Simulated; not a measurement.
**Al2InSb2As (zincblende [001] superlattice): the gap up the ladder of methods**

What gap does each level of theory give for Al2InSb2As (zincblende [001] superlattice), and in what time?

Calculated with an electronic-structure code; density functionals, hybrids and G0W0, plane waves, PAW.

## Step 1: The structure

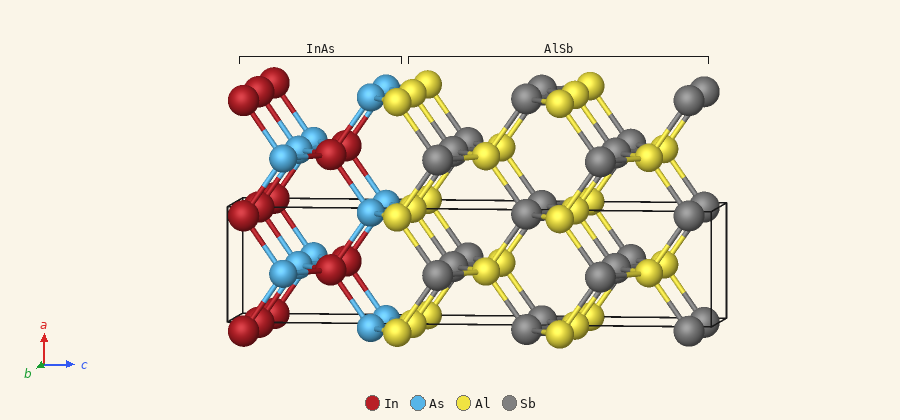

The starting structure, seen from the side, with the c axis across the page (indium red, arsenic blue, aluminium yellow, antimony grey). 2×2×1 cells are drawn. Some periodic images of atoms are drawn too.

The cell holds 12 atoms: 2 In, 2 As, 4 Al and 4 Sb. Its edges and angles: a = 4.346 Å, b = 4.330 Å, c = 18.345 Å, α = 90.0°, β = 90.0°, γ = 90.0°. It derives from InAs. Regions: InAs, 4 atoms (2 In and 2 As); AlSb, 8 atoms (4 Al and 4 Sb). The structure's axis is c.

The structure was relaxed with PBEsol. The runs that relaxed it are not among those shown. Spin-orbit coupling is left out unless a step names it.

The logs state that the PAW files were generated under PBE.

## Step 2: PBEsol on the 6×6×2 mesh

Levels along a band path and on the mesh show where this functional puts the band edges.

This step: DFT, PBEsol, plane waves, PAW; PAW set soft_1.

input.yaml reads:

```yaml
crystal:
  lattice:
    - [4.3461366241, 0.0, 0.0]
    - [0.0, 4.3295074233, 0.0]
    - [0.0, 0.0, 18.3449029213]
  atoms:
    - { symbol: In, position: [0.0, 0.0, 0.0484018923] }
    - { symbol: As, position: [0.5, 0.0, 0.1303453711] }
    - { symbol: In, position: [0.5, 0.5, 0.2128418106] }
    - { symbol: As, position: [0.0, 0.5, 0.2957213601] }
    - { symbol: Al, position: [0.0, 0.0, 0.3660373664] }
    - { symbol: Sb, position: [0.5, 0.0, 0.4495942021] }
    - { symbol: Al, position: [0.5, 0.5, 0.5336805127] }
    - { symbol: Sb, position: [0.0, 0.5, 0.6176473286] }
    - { symbol: Al, position: [0.0, 0.0, 0.7019290415] }
    - { symbol: Sb, position: [0.5, 0.0, 0.7858660113] }
    - { symbol: Al, position: [0.5, 0.5, 0.8703319099] }
    - { symbol: Sb, position: [0.0, 0.5, 0.9532408047] }
kpoints:
  mp_grid: { grid: [6, 6, 2] }
  band_path:
    path:
      - [[0.0, 0.0, 0.0], [0.5, 0.0, 0.0], [0.5, 0.5, 0.0], [0.0, 0.5, 0.0], [0.0, 0.0, 0.0], [0.0, 0.0, 0.5], [0.5, 0.0, 0.5], [0.5, 0.5, 0.5], [0.0, 0.5, 0.5], [0.0, 0.0, 0.5]]
      - [[0.5, 0.0, 0.0], [0.5, 0.0, 0.5]]
      - [[0.0, 0.5, 0.0], [0.0, 0.5, 0.5]]
      - [[0.5, 0.5, 0.0], [0.5, 0.5, 0.5]]
    npoints: 10
hamiltonian:
  xc: pbesol
  pseudopotentials: { kind: paw, paw: { folder: soft_1 }, xc_functional: pbe }
scf:
  occupations: { method: fermi_dirac, width: 0.02 }
  n_extra_bands: 8
output:
  eigenvalues: true
  write_density: true
  write_potential: true
  elf: true
  volumetric_format: npy
```

The run is started by

```bash
$ dft run input.yaml --threads 3 --pin off --max-ram 92160MiB --backend cuda --events-out ev --progress --plain --runs-dir out --devices 1 --max-vram 13GiB
```

Numbers of over 12 decimals in the logs are rounded to 6 here.

Output:

```text
scf.n_extra_bands = 8 over 64 filled bands (N_el = 128.0): the run solves 72 bands
GPUs: using 1 of 1 available (devices: 1).
Engine: dft, x86_64-unknown-linux-gnu
Pseudopotentials: kind: paw
Pseudopotential: In, paw, valence charge 13, recommended cutoff 420 eV (normal), soft_1/In.paw
Pseudopotential: As, paw, valence charge 15, recommended cutoff 420 eV (normal), soft_1/As.paw
Pseudopotential: Al, paw, valence charge 3, recommended cutoff 420 eV (normal), soft_1/Al.paw
Pseudopotential: Sb, paw, valence charge 15, recommended cutoff 420 eV (normal), soft_1/Sb.paw
Functional definition: PBEsol
  exchange = pbesol_x
  correlation = pbesol_c
device memory: the entry about to start is reckoned to put 6.3 GiB on a device that reports 52.9 GiB free (of which the cap on the GPU budget leaves the run 13.0 GiB)
GPU FFT provider: cuFFT
GPU libraries: cuBLAS 13.8.2, cuFFT 12.4.0, cuSOLVER 12.3.4
Crystal: 12 atoms, lattice volume = 345.189 Å³
Basis set: ecut = 420 eV, 6761 PW (Γ)
Bands: 72, of which v1, the nominal top of the filled ones, is band 64 counted from 1 (63 counted from 0)
Symmetry: 4 space group operations
Space group: Pmm2 (ITA 25), of the structure as read, at distance tolerance 7.0e-5 Å
k-points: 32 of 72
Non-local potential: In, projectors of the file, l = 0: 2, l = 1: 2, l = 2: 2, l = 3: 1
Non-local potential: As, projectors of the file, l = 0: 2, l = 1: 2, l = 2: 3, l = 3: 1
Non-local potential: Al, projectors of the file, l = 0: 2, l = 1: 2, l = 2: 1
Non-local potential: Sb, projectors of the file, l = 0: 2, l = 1: 2, l = 2: 2, l = 3: 1
PAW form: soft (Blöchl's): semilocal exchange-correlation on the pseudo side does not see the compensation charge
PAW frozen core: In, regenerated for the run's functional, and the local potential with it (the file was generated under x = pbe(κ = 0.804, μ = 0.219515), c = pbe(β = 0.066725))
PAW frozen core: As, regenerated for the run's functional, and the local potential with it (the file was generated under x = pbe(κ = 0.804, μ = 0.219515), c = pbe(β = 0.066725))
PAW frozen core: Al, regenerated for the run's functional, and the local potential with it (the file was generated under x = pbe(κ = 0.804, μ = 0.219515), c = pbe(β = 0.066725))
PAW frozen core: Sb, regenerated for the run's functional, and the local potential with it (the file was generated under x = pbe(κ = 0.804, μ = 0.219515), c = pbe(β = 0.066725))
PAW one-centre angular grid: In, 590 points (default); XC on 64 Gauss nodes
PAW one-centre angular grid: As, 590 points (default); XC on 64 Gauss nodes
PAW one-centre angular grid: Al, 110 points (default); XC on 64 Gauss nodes
PAW one-centre angular grid: Sb, 590 points (default); XC on 64 Gauss nodes
Initial density: superposition of atomic densities (chi_scale 0.1, normalization cell, long waves kept (reshape's long-wave potential 0.45 eV rms))
Initial wavefunctions: pseudopotential atomic-orbital guess
GPU buffer pool allocated for 112500 grid points (all kernels)
GPU transforms: local potential and band sums: pruned to the plane-wave sphere, on 30×30×125
Functional: x = pbesol(κ = 0.804, μ = 0.123457), c = pbesol(β = 0.046)
SCF iter   1: F=—  HF=-48410.414416 eV  |F-HF|=—  |Δ(HF+E_count)|=         —  Δρ=2.79e-2  dr2=4.74e0  ethr=3.10e-3  ⟨swp⟩=7.3  Hψ=9750  notcnv=0
preconditioner: auto → Resta (q_TF=auto, 2.313 Å⁻¹)  ε∞=3.9  [insulator: Δε(μ)=0.704 eV  Ē_g=9.754 eV  σ=0.020 eV  W_gap=1.00  n_scr=84 (ndim 8)  ℏωp=16.5 eV  f_vac=0.000  D(μ)=0.00/eV (n_scr^D=0)  ε∞_Penn≈3.9]
SCF iter   2: F=—  HF=-48409.819515 eV  |F-HF|=—  |Δ(HF+E_count)|=   5.95e-1  Δρ=1.66e-2  dr2=1.05e0  ethr=3.10e-3  ⟨swp⟩=2.9  Hψ=3029  notcnv=0  defer=80
SCF iter   3: F=—  HF=-48409.647080 eV  |F-HF|=—  |Δ(HF+E_count)|=   1.72e-1  Δρ=7.58e-3  dr2=2.77e-1  ethr=8.21e-4  ⟨swp⟩=2.7  Hψ=2735  notcnv=0  defer=82
SCF iter   4: F=—  HF=-48409.605639 eV  |F-HF|=—  |Δ(HF+E_count)|=   4.14e-2  Δρ=1.07e-3  dr2=6.69e-3  ethr=2.17e-4  ⟨swp⟩=2.9  Hψ=4032  notcnv=0  defer=88
SCF iter   5: F=—  HF=-48409.608247 eV  |F-HF|=—  |Δ(HF+E_count)|=   2.61e-3  Δρ=4.38e-4  dr2=1.13e-3  ethr=5.23e-6  ⟨swp⟩=2.0  Hψ=4532  notcnv=0  defer=88
SCF iter   6: F=—  HF=-48409.609032 eV  |F-HF|=—  |Δ(HF+E_count)|=   7.85e-4  Δρ=1.45e-4  dr2=2.08e-4  ethr=8.85e-7  ⟨swp⟩=2.0  Hψ=4277  notcnv=0  defer=88
SCF iter   7: F=—  HF=-48409.608658 eV  |F-HF|=—  |Δ(HF+E_count)|=   3.74e-4  Δρ=5.50e-5  dr2=1.74e-5  ethr=1.63e-7  ⟨swp⟩=2.0  Hψ=4264  notcnv=0  defer=88
SCF iter   8: F=—  HF=-48409.609201 eV  |F-HF|=—  |Δ(HF+E_count)|=   5.43e-4  Δρ=1.70e-5  dr2=8.42e-6  ethr=1.36e-8  ⟨swp⟩=2.0  Hψ=2998  notcnv=0  defer=88
SCF iter   9: F=—  HF=-48409.609201 eV  |F-HF|=—  |Δ(HF+E_count)|=   1.38e-7  Δρ=6.82e-6  dr2=4.81e-7  ethr=6.58e-9  ⟨swp⟩=2.0  Hψ=4264  notcnv=0  defer=88
SCF iter  10: F=-48409.609201 eV  HF=-48409.609201 eV  |F-HF|=2.94e-8  |Δ(HF+E_count)|=   1.10e-7  Δρ=2.22e-6  dr2=2.44e-8  ethr=7.81e-11  ⟨swp⟩=11.2  Hψ=8932  notcnv=0
SCF 1 converged in 10 iterations: F = -48409.609201 eV  dr2 = 2.44e-8
[...]
device memory: the entry about to start is reckoned to put 5.4 GiB on a device that reports 52.3 GiB free (of which the cap on the GPU budget leaves the run 13.0 GiB)
NSCF: frozen V_eff on 124 k-points
SCF converged after 10 iterations
Free energy (F): -48409.609201 eV
Harris-Foulkes:  -48409.609201 eV  (|F-HF|=2.94e-8)
Internal energy: -48409.609201 eV  (E = F + TS)
E sigma→0 (E₀):  -48409.609201 eV
Entropy (-TS):   -0.000000 eV (-0.000 meV/atom)
Fermi energy:    6.971411 eV
--- Per-component energies (eV) ---
  E_band       = -1489.710032
  E_kinetic    = 1377.686120
  E_local      = -17619.940070  (includes V_loc(G=0)·N_el)
  E_nonlocal   = 1487.004494
  E_hartree    = 8157.061022
  E_xc         = -959.301145
  E_vxc        = -799.661745  (∫ρ·V_xc dr)
  E_paw        = -31930.365709  (= ΣΔE_a)
  E_vpaw       = -2248.919603  (= ΣTr[D̂ρ^β])
  E_aug_tail   = 0.000799  (compensation charges beyond the density's cutoff)
  E_ewald      = -8925.563355
  E_core_change = 3.808644  (= ΣΔE_core)
  E_smearing   = -0.000000  (= −TS)
  E_closure    = 0.000000  (closes the sum)
  Σ components = -48409.609201   (vs F -48409.609201, Δ=0.00e0)
--- Band table (eV; the first three rows and the last of 32) ---
  k-point 0: bands = [... 60 lower, 5.9112, 6.4985, 6.5395, 6.6861, 7.2545, 7.6374, 7.9233, 8.0129, ... 4 higher]
  k-point 1: bands = [... 60 lower, 6.1368, 6.1967, 6.3311, 6.5796, 7.6109, 7.7453, 7.9597, 8.1115, ... 4 higher]
  k-point 2: bands = [... 60 lower, 5.8112, 5.9401, 6.0250, 6.4529, 7.9658, 8.0343, 8.4047, 8.5337, ... 4 higher]
  k-point 31: bands = [... 60 lower, 4.1681, 4.1926, 4.2109, 4.2379, 8.1342, 8.1555, 8.3053, 8.3133, ... 4 higher]
```

Elapsed: 16 s, on 1 × NVIDIA H100 80GB HBM3 (shared by 6 runs) with 3 threads of AMD EPYC 7R13 (Zen 3), shared host; peak memory 1.3 GiB.

Numbers from this step:

- filled bands: 64
- gap: 0.5684 eV
- valence top at: Γ
- conduction bottom at: Γ
- least direct gap: 0.5684 eV

Over mesh and path the gap is 0.568 eV, direct, at k = Γ.

## Step 3: PBEsol+SOC on the 6×6×2 mesh

This run has two-component orbitals with spin-orbit coupling.

This step: DFT, PBEsol with spin-orbit coupling, plane waves, PAW; PAW set soft_1.

input.yaml, the sections that differ from step 2:

```yaml
kpoints:
  mp_grid: { grid: [6, 6, 2] }
  band_path:
    path:
      - [0.0, 0.0, 0.0]
      - [0.5, 0.0, 0.0]
      - [0.5, 0.5, 0.0]
      - [0.0, 0.5, 0.0]
      - [0.0, 0.0, 0.5]
      - [0.5, 0.0, 0.5]
      - [0.5, 0.5, 0.5]
      - [0.0, 0.5, 0.5]
    npoints: 1
hamiltonian:
  xc: pbesol
  pseudopotentials: { kind: paw_fr, paw: { folder: soft_1 }, xc_functional: pbe }
scf:
  occupations: { method: fermi_dirac, width: 0.02 }
  n_extra_bands: 16
magnetization:
  noncollinear: true
  spin_orbit: true
# crystal, output: as in step 2
```

Output:

```text
[...]
GPUs: using 1 of 1 available (devices: 1).
[...]
non-collinear run that drives no moment, with spin-orbit: no starting moment large enough to seed its density (crystal.atoms[].spin), no starting occupations that ask for one, no magnetisation constraint and no magnetic field, so the semilocal B_xc is pinned to zero
[...]
GPU FFT provider: cuFFT
GPU libraries: cuBLAS 13.8.2, cuFFT 12.4.0, cuSOLVER 12.3.4
Crystal: 12 atoms, lattice volume = 345.189 Å³
Basis set: ecut = 420 eV, 6761 PW (Γ)
Bands: 144, of which v1, the nominal top of the filled ones, is band 128 counted from 1 (127 counted from 0)
Symmetry: 4 space group operations + 4 with time reversal
[...]
k-points: 32 of 72
Projection manifold: j_resolved (fully-relativistic pseudo-atomic orbitals)
[...]
GPU buffer pool allocated for 112500 grid points (all kernels)
[...]
site 7: m = (+0.0000, +0.0000, +0.0000) μB, |m| = 0.0000 μB  (R = 1.10 Å)
  site 8: m = (+0.0000, +0.0000, +0.0000) μB, |m| = 0.0000 μB  (R = 1.10 Å)
  site 9: m = (+0.0000, +0.0000, +0.0000) μB, |m| = 0.0000 μB  (R = 1.10 Å)
  site 10: m = (+0.0000, +0.0000, +0.0000) μB, |m| = 0.0000 μB  (R = 1.09 Å)
  site 11: m = (+0.0000, +0.0000, +0.0000) μB, |m| = 0.0000 μB  (R = 1.09 Å)
Free energy (F): -48423.033633 eV
[...]
Internal energy: -48423.033633 eV  (E = F + TS)
E sigma→0 (E₀):  -48423.033633 eV
Entropy (-TS):   -0.000000 eV (-0.000 meV/atom)
Fermi energy:    7.045959 eV
[...]
--- Band table (eV; the first three rows and the last of 32) ---
  k-point 0: bands = [... 124 lower, 6.6969, 6.6969, 6.8299, 6.8299, 7.2620, 7.2620, 7.6383, 7.6383, ... 12 higher]
  k-point 1: bands = [... 124 lower, 6.3839, 6.3839, 6.6613, 6.6613, 7.6108, 7.6108, 7.7534, 7.7534, ... 12 higher]
  k-point 2: bands = [... 124 lower, 6.0596, 6.0671, 6.4970, 6.5107, 7.9667, 7.9668, 8.0295, 8.0373, ... 12 higher]
  k-point 31: bands = [... 124 lower, 4.3001, 4.3001, 4.3216, 4.3216, 8.1302, 8.1302, 8.1510, 8.1510, ... 12 higher]
[key lines of the parts left out:]
SCF converged after 10 iterations
Magnetization: |M| = 0.0000 μB,  M = (+0.0000, +0.0000, +0.0000) μB
```

It took 20 s on 1 × NVIDIA H100 80GB HBM3 (shared by 6 runs) with 3 threads; peak memory 2.3 GiB; 33 s of CPU time.

This step gave:

| Property | Result |
| --- | --- |
| gap | 0.4320 eV |
| valence top at | Γ |
| conduction bottom at | Γ |
| least direct gap | 0.4320 eV |

Over mesh and listed points the gap is 0.432 eV, direct, at k = Γ. PBEsol+SOC against PBEsol: 0.432 − 0.568 = −0.136 eV, with the same mesh, set of files (read in its fully relativistic form for the spin-orbit run) and cutoff, and both edges at the same k points. The spin-orbit run sees mesh and listed points alone, so its gap is an upper bound: the coupling can move an edge off these points, the more so as this crystal has no centre of inversion, and the change over the zone, its sign included where it is small, is not known.

## Step 4: HSE06 on the 4×4×2 mesh

HSE06 mixes in a quarter of exact exchange at short range.

This step: DFT, HSE06, plane waves, PAW; PAW set soft_1.

Edit input.yaml of step 3 so:

```diff
@@ -19,3 +19,3 @@
 kpoints:
-  mp_grid: { grid: [6, 6, 2] }
+  mp_grid: { grid: [4, 4, 2] }
   band_path:
@@ -32,15 +32,8 @@
 hamiltonian:
-  xc: pbesol
-  pseudopotentials: { kind: paw_fr, paw: { folder: soft_1 }, xc_functional: pbe }
+  xc: hse06
+  pseudopotentials: { kind: paw, paw: { folder: soft_1 } }
 scf:
-  occupations: { method: fermi_dirac, width: 0.02 }
-  n_extra_bands: 16
-magnetization:
-  noncollinear: true
-  spin_orbit: true
+  occupations: { method: fixed }
+  n_extra_bands: 8
 output:
   eigenvalues: true
-  write_density: true
-  write_potential: true
-  elf: true
-  volumetric_format: npy
```

Output:

```text
[...]
GPUs: using 1 of 1 available (devices: 1).
[...]
davidson cushion auto → on  (no smearing: the cushion is to keep the highest requested band from converging to the state above it; pin scf.eigensolver.cushion to override)
[...]
GPU FFT provider: cuFFT
GPU libraries: cuBLAS 13.8.2, cuFFT 12.4.0, cuSOLVER 12.3.4
Crystal: 12 atoms, lattice volume = 345.189 Å³
Basis set: ecut = 420 eV, 6761 PW (Γ)
[...]
E sigma→0 (E₀):  -49028.240834 eV
Fermi energy:    6.455912 eV
[...]
--- Band table (eV; the first three rows and the last of 18) ---
  k-point 0: bands = [... 60 lower, 5.6250, 6.2668, 6.2858, 6.4559, 7.7667, 8.0399, 8.3135, 8.4325, ... 4 higher]
  k-point 1: bands = [... 60 lower, 5.8552, 5.9140, 6.0767, 6.3527, 8.0156, 8.1381, 8.3530, 8.5278, ... 4 higher]
  k-point 2: bands = [... 60 lower, 5.5295, 5.5304, 5.6990, 6.0519, 8.2493, 8.6022, 8.7848, 9.0644, ... 4 higher]
  k-point 17: bands = [... 60 lower, 3.7313, 3.7540, 3.7779, 3.8186, 8.5429, 8.5662, 8.7066, 8.7194, ... 4 higher]
[key lines of the parts left out:]
Free energy (F): -49028.240834 eV
```

It took 92 s on 1 × NVIDIA H100 80GB HBM3 (shared by 6 runs) with 3 threads; peak memory 2 GiB; 2.7 min of CPU time.

Numbers from this step:

* gap: 1.311 eV
* valence top at: Γ
* conduction bottom at: Γ
* least direct gap: 1.311 eV
* exact-exchange fraction: 0.25

Over mesh and listed points the gap is 1.311 eV, direct, at k = Γ. HSE06 against PBEsol: 1.311 − 0.568 = +0.743 eV. The runs also differ in mesh (6×6×2 and 4×4×2), so how much of this comes from the functional alone is not known. The program's warnings for this run: metallic iterate.

[end of part 1 of 2]

[Paths, hosts, dates, memory and timing lines, banners, echoed tables and standing remarks are left out of the program output.]

[Logs are printed without paths, hosts, clocks, repeated set-up lines and the standing remarks that a program may print on its own settings, such as how far it seeks lower states.]

[Runs of the session that timed out or met a known fault of the program may be left out.]

[Cells called generated may have been cut or substituted from an entry of the Crystallography Open Database or the Materials Project.]

[Hosts, paths, dates, database ids (printed as entryN), source tags and the programs' standing remarks are cut or masked in the printed files.]

[Where an RPA ε∞ is given, it is that of the G0W0 mesh and is not shown converged in it. Names of k-points follow the symmetry that the program found, which can be lower than the space group named. Band edges on a path are those of the sampled points; other points can move an edge, and change direct to indirect where valleys lie close.]

[Hybrid gaps are those of their k-mesh and are not shown converged in it.]
